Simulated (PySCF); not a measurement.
# C₃H₈BFS (SMILES CCBSCF): what the fields show

Input

```
{"job": {"kind": "nmr", "xc": "PBE0", "basis": "pcSseg-1"}, "charge": 0, "multiplicity": 1}
C     -2.207221    -0.391554    -0.024464
C     -0.705055    -0.145792     0.135631
B      0.160729    -0.488083    -1.137045
S      1.926198    -0.392842    -1.161614
C      2.395676     0.186254     0.512710
F      1.913524     1.430970     0.774010
H     -2.740593    -0.128537     0.887099
H     -2.402574    -1.438404    -0.244836
H     -2.606368     0.206267    -0.839933
H     -0.555968     0.905541     0.404701
H     -0.355261    -0.712804     1.006634
H     -0.308532    -0.827995    -2.151849
H      1.998984    -0.492472     1.271496
H      3.485783     0.234219     0.545294
```

Launched as:

```sh
OMP_NUM_THREADS=1 python probes_run.py task.json out
```

Geometry: GFN2-xTB.

Computed with PBE0/pcSseg-1, SCF density, gas phase, non-relativistic (PySCF).

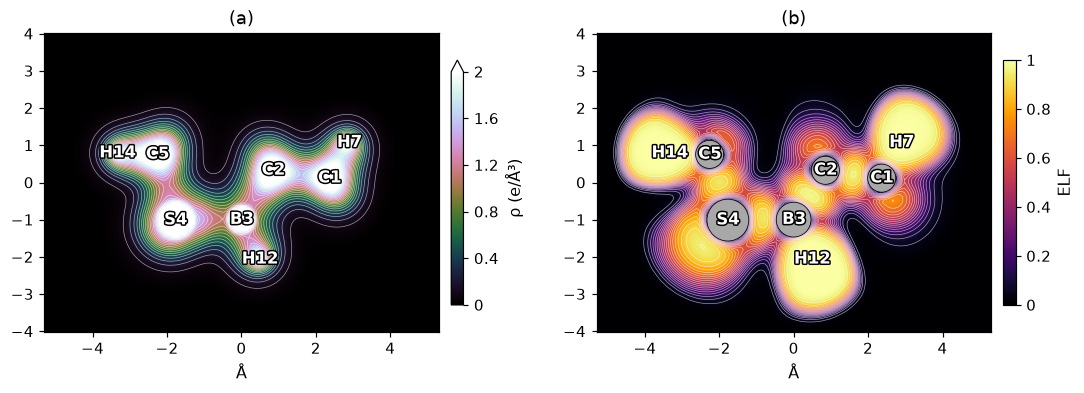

Figure 1. (a) electron density; (b) ELF on the plane of atoms S4, B3 and H12. Grey discs cover the atomic cores in the ELF map.

What does the map show?

- The plane passes through C, B, S and H nuclei.
- C–C (1.53 Å): ρ is about 1.6 e/Å³ halfway; the ELF peaks at about 0.95 between the atoms: localised, covalent bonding.
- C–B (1.58 Å): ρ is about 1.4 e/Å³ halfway; the ELF peaks at about 1 between the atoms (a covalent bond).
- B–S (1.77 Å): ρ is about 1.3 e/Å³ halfway; the ELF peaks at about 0.95 between the atoms; a covalent bond.
- C–S (1.83 Å): ρ at the midpoint is about 1.2 e/Å³; the ELF peaks at about 0.95 between the atoms: a covalent bond.
- C–H (1.09 Å): ρ at the midpoint is about 2 e/Å³; the ELF climbs to about 1 towards the hydrogen, as it does in any bond to H; an ordinary covalent bond to hydrogen.
- The ELF also peaks beside S4, away from the bonds: lone-pair regions.

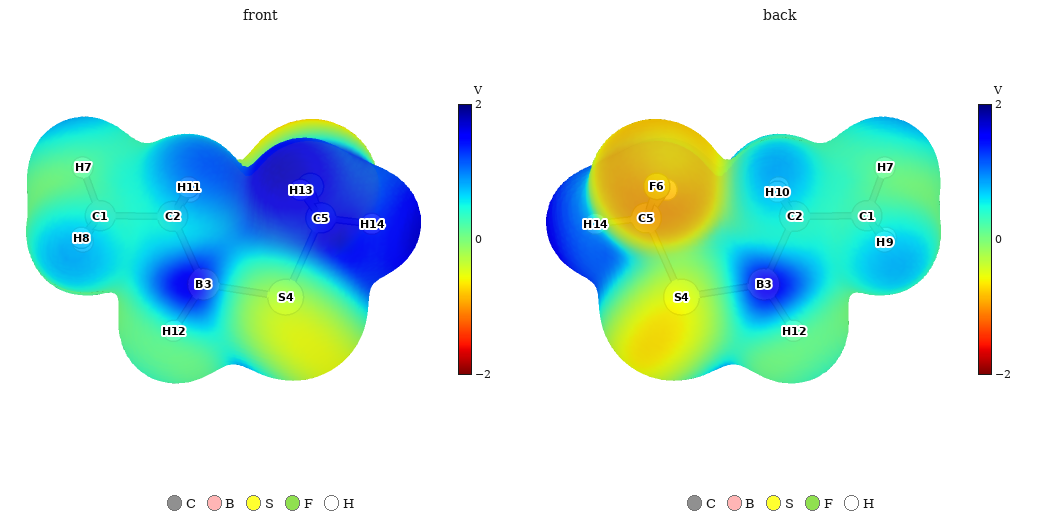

Figure 2. The molecular electrostatic potential painted on the density surface at 0.004 e/bohr³, seen from the front and from behind; the colour scale runs from red (negative) to blue (positive).

Where is the surface potential most negative and most positive?

The most negative region (about −0.9 V) lies over F6, the most positive (about +1.7 V) over C5, H13 and H14.

How polar is the molecule by this calculation?

Its dipole moment is 1.62 D.

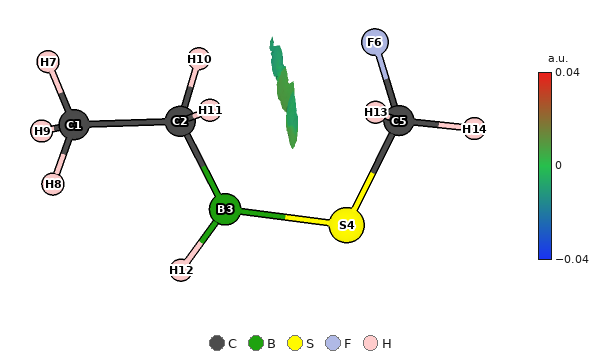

Figure 3. Non-covalent interaction (NCI) plot: the surface where the reduced density gradient is 0.5, for densities under 0.05 a.u., coloured by sign(λ₂)ρ; seen at a tilt.

What holds or crowds the atoms apart from the covalent bonds?

Between H10 and C2 on one side and F6 and C5 on the other: a weak contact, attractive (blue-green) on one side and crowded (olive to red) on the other.

Timing: the PBE0/pcSseg-1 NMR shielding run behind this (14 atoms in its input) took 55 s of wall time on one thread of Intel Xeon at 2.5 GHz, with a peak memory of 0.71 GiB. The host was shared with other jobs, which can slow a run.
